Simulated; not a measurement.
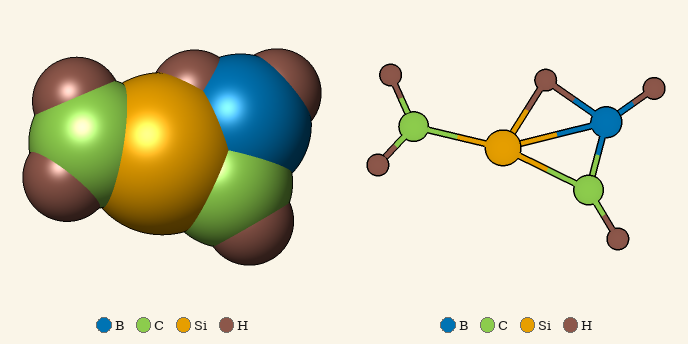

Figure made from data computed with an electronic-structure code.

Both panels show the same species.

Description:

The molecule is C2H5BSi. The point group is Cs. All atoms lie on one plane. Coordination, clear cases only: 1 C trigonal planar.

The PBE0-D4/def2-TZVP run behind this (9 atoms in its input) took 25 s (wall time) on 2 threads of Arm Neoverse V2. The host was shared, and the program was a development build.
